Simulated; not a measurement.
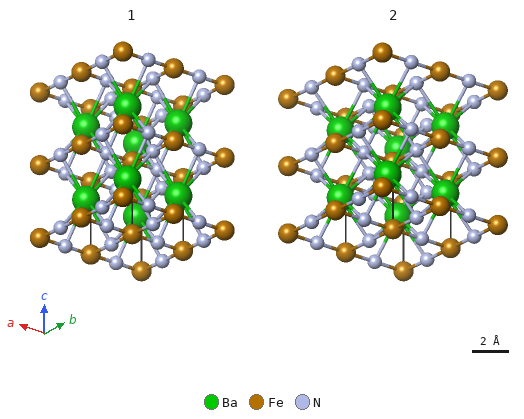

Two geometries of solid BaFeN$_{2}$ (a generated structure, set up in P4/mmm) (coarse preliminary run), drawn at one scale. One is the start of a relaxation, the other its converged end. Style: ball-and-stick. Shown: the cell of the calculation, repeated 2 × 2 × 2 with one cell outlined, from a free direction.

The calculation used DFT PBE, scalar-relativistic, plane waves, PAW. (plane-wave cutoff 420 eV; k-point mesh 4 × 4 × 4; occupations gaussian; smearing width 0.1 eV; collinear spin; cell and atoms relaxed; force threshold 0.04 eV/Å; at most 70 steps)

Which geometry has the lower energy?

Structure 1 is the relaxed one. After 6 accepted moves (8 points after the start) the energy has fallen by 255 meV per atom. All forces vanish by symmetry, so only the cell relaxes. The pressure goes from −11.19 to 0.07 GPa. At 2 points the geometry stayed and the basis and grid were re-selected for the new cell (energy shift of 0.5 meV per atom at most each time). No atom moves by more than 0.005 Å relative to the cell. The volume changes by −16.0 %, with a = b 4.158 → 3.665 Å (−11.8 %), c 4.102 → 4.436 Å (+8.1 %). Among the contacts that change: Fe–N 2.079 → 1.833 Å, Ba–Fe 3.585 → 3.411 Å, Ba–N 2.920 → 2.877 Å. Among the angles between lasting bonds that change: Ba–N–Ba 89.2° → 100.9°, Ba–N–Ba 90.8° → 79.1°. The space group stays P4/mmm (No. 123). The program noted that the starting moments weren't kept. The run may lie on a higher electronic state than the lowest, so the end point isn't shown to be the ground-state structure. Cost: 2.3 min on 1 thread of Intel(R) Xeon(R) Platinum 8259CL CPU @ 2.50GHz (Skylake/Cascade Lake), with other jobs on the host, peak memory 0.53 GiB.

Limits of the set-up: the k-point mesh is coarse for a cell with partly filled bands.
